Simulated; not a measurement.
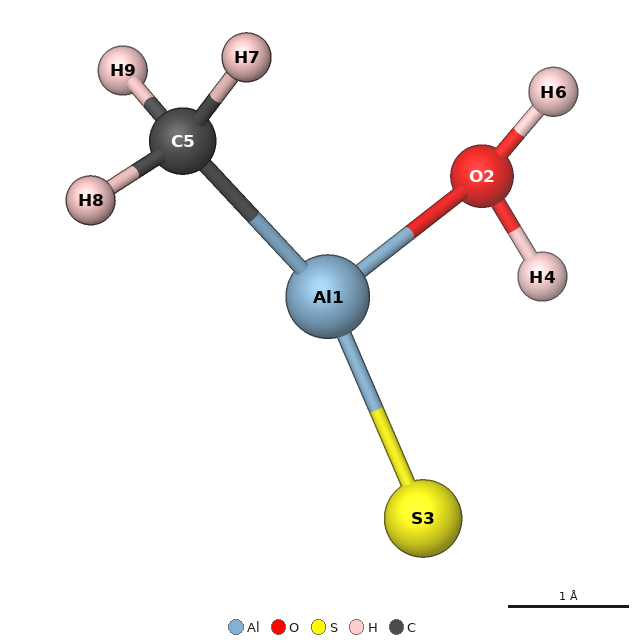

Orthographic view with a scale bar. The computed structure is the end point of a PBE0-D4/def2-TZVP optimisation.

Reconstruct the coordinates (Å) as seen: x to the right, y up, z towards the viewer, origin at the mean of the atomic positions.

```xyz
9
CH5AlOS
Al  -0.02  -0.78  -0.01
O    1.27   0.23  -1.11
S    0.78  -2.63  -0.36
H    1.77  -0.61  -1.28
C   -1.23   0.52   0.78
H    1.86   0.93  -0.83
H   -0.70   1.22   1.43
H   -2.00   0.02   1.38
H   -1.73   1.11   0.00
```

Time and hardware: the PBE0-D4/def2-TZVP run behind this (9 atoms in its input) took 31 s on 4 threads of Intel Xeon Platinum 8488C. The host was shared with other jobs. The program was a development build.
